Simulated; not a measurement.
# Calculations on AlH4O2F

**1. Relaxation**

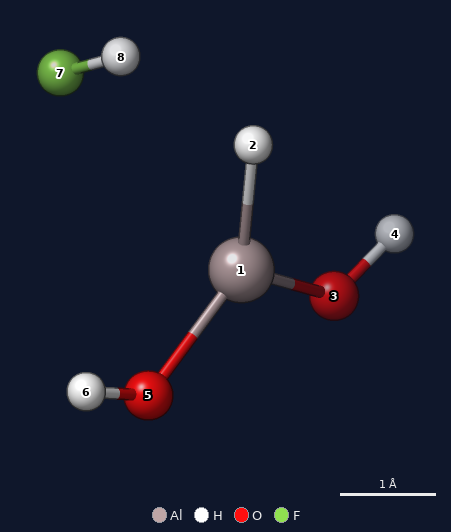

AlH4O2F, before the relaxation. A ball-and-stick model, seen at a tilt.

The run was meant to prepare an end point of a later path (reaction) calculation, from a guessed geometry; whether the relaxed structure still is that end point isn't judged here.

All numbers below come from RKS PBE-D4/def2-SVP.

Input
```yaml
crystal:
  periodic: [false, false, false]
  atoms:
    - { symbol: Al, position_ang: [-0.009275, -0.385153, -0.11816] }
    - { symbol: H, position_ang: [0.106388, -0.375894, 1.453097] }
    - { symbol: O, position_ang: [1.367922, -0.521764, -1.121964] }
    - { symbol: H, position_ang: [2.27094, -0.557521, -0.770758] }
    - { symbol: O, position_ang: [-1.512666, -0.443111, -0.934375] }
    - { symbol: H, position_ang: [-2.3664, -0.302075, -0.503862] }
    - { symbol: F, position_ang: [-0.007066, 2.215668, 1.118366] }
    - { symbol: H, position_ang: [0.077357, 1.46945, 1.673257] }
basis:
  gaussian: { orbitals: def2-SVP }
hamiltonian:
  xc: pbe
  dispersion: d4
relax:
  f_tol: 0.03
  max_steps: 50
output:
  orbitals: {}
```

Command:
```bash
dft run input.yaml --threads 1 --pin off --max-ram 2048MiB --backend cpu --events-out ev --progress --plain --runs-dir out
```

> Predict the outcome.

After 15 accepted moves (16 points after the start) the energy has fallen by 1.514 eV. Largest force component: 0.5 eV/Å at the start, 0.022 eV/Å at the end. The line search rejected the trial step at point 13 of the run, counted from 0. The atom that moves furthest after the best rigid fit is F7 (1.09 Å). By element the largest moves are F 1.09 Å, H 1.04 Å, Al 0.73 Å, O 0.34 Å. Near-neighbour distances that change, for instance: F7–H8 0.934 → 2.346 Å, Al1–F7 2.880 → 1.684 Å, H2–H8 1.859 → 0.774 Å, Al1–H2 1.576 → 2.332 Å. New bonds form, among them: Al1–F7 (2.88 → 1.68 Å), H2–H8 (1.86 → 0.77 Å). Bonds break, among them: Al1–H2 (1.58 → 2.33 Å), F7–H8 (0.93 → 2.35 Å). Among the angles between lasting bonds that change: Al1–O5–H6 124.0° → 121.8°.

Final geometry:

```xyz
8

Al   -0.0281    0.2993   -0.3623
H     0.0598   -0.3183    1.8845
O     1.3760   -0.5727   -0.7895
H     2.2534   -0.1621   -0.7794
O    -1.5191   -0.4924   -0.6172
H    -2.3658   -0.0334   -0.5133
F     0.0451    1.9245    0.0729
H     0.1059    0.4547    1.9000
```

After the run, drawn alike:

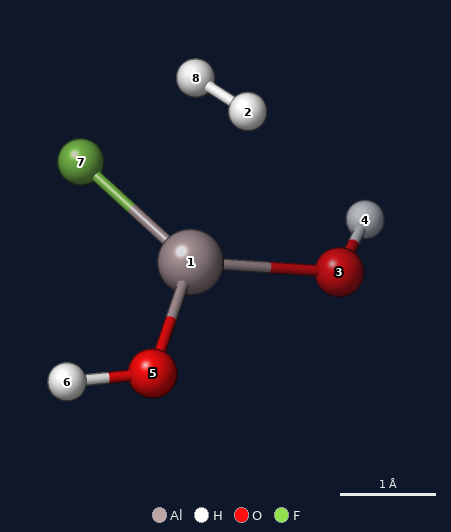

**2. Relaxation**

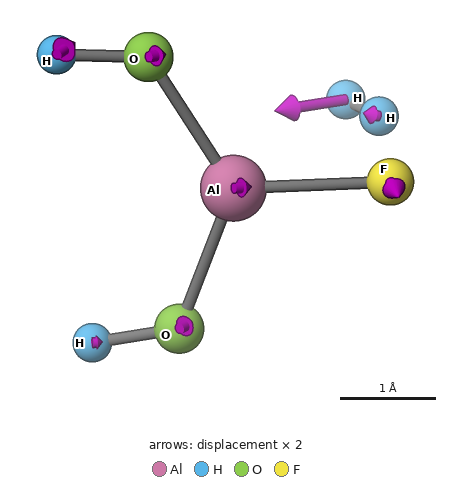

This is a relaxation of AlH$_{4}$O$_{2}$F. The starting structure is drawn; purple arrows show the displacements, 2 times their true length. The two geometries are superimposed by the best rigid fit.

The picture is a ball-and-stick view, seen at a tilt.

The run was meant to prepare an end point of a later path (reaction) calculation, from a guessed geometry; whether the relaxed structure still is that end point isn't judged here.

These are results of RKS PBE-D4/def2-SVP, not measurements. Set-up: no spin polarisation; force threshold 0.03 eV/Å; at most 50 steps.

### Atoms of which element are displaced furthest, and by how much?

Hydrogen: up to 0.45 Å, against 0.16 Å for fluorine.

### What did the optimiser do to the structure, and how much energy did it gain?

An H atom moves most after the best rigid fit: 0.45 Å. By element the largest moves are H 0.45 Å, F 0.16 Å, O 0.13 Å, Al 0.12 Å. Near-neighbour distances that change, for instance: Al–H 2.757 → 2.296 Å, Al–H 2.410 → 2.216 Å, H–H 0.725 → 0.776 Å, Al–F 1.683 → 1.677 Å. The energy falls by 2.15 kcal/mol in 8 geometry steps. The largest force component goes from 1.7 to 0.0097 eV/Å. The forces were under the threshold at step 6 (counted from 0), but the run went on from there. The run took 23 s on 1 thread of Arm Neoverse V1, with other jobs on the host, peak memory 0.14 GiB.

**3. Path**

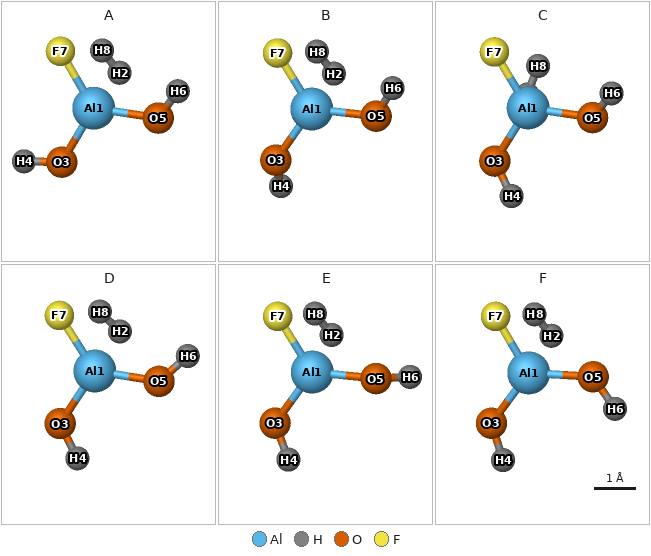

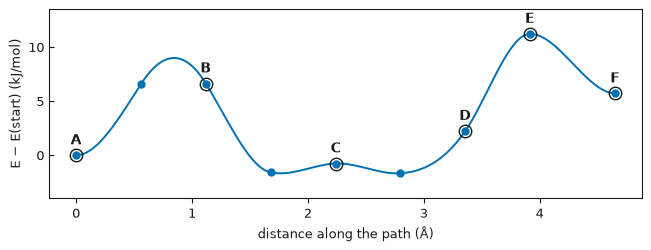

A search for the minimum-energy path of AlH4O2F, made up at the start of AlH₂O₂F and H₂ by the nudged elastic band. Images are numbered from 0 (start) to 8 (end). Frames A to F are images 0, 2, 4, 6, 7, 8. A ball-and-stick model, seen from a free direction.

Method: RKS PBE-D4/def2-SVP. Settings: 7 movable images; climbing image; force threshold 0.03 eV/Å; iteration limit 60; starting path through a guess of the saddle point.

Q: Read off the barrier and say what moves.

A: Relative to the start the highest point is image 7 at +11.2 kJ/mol and the end lies at +5.7 kJ/mol, but the profile dips to −1.7 kJ/mol at image 5 on the way, so the process runs in steps. The path has more than one stage, and so few images may leave a stage unresolved. No bond forms or breaks between the ends. Among the angles between lasting bonds that change up to the highest image: Al1–O5–H6 121.8° → 131.1°, O3–Al1–O5 116.4° → 124.5°. The band converged in 52 iterations. The largest component of the band force went from 52 to 0.016 eV/Å. The climbing image converged on the top of the path. Its vibrational analysis gives one imaginary mode (293i cm⁻¹), as a transition state must have.

Limits of the set-up: the start holds two separate molecules, 2.3 Å apart at their closest, whose relative position is a soft coordinate.

The run took 13 min on 1 thread of Arm Neoverse V1, on a shared host, peak memory 0.14 GiB.
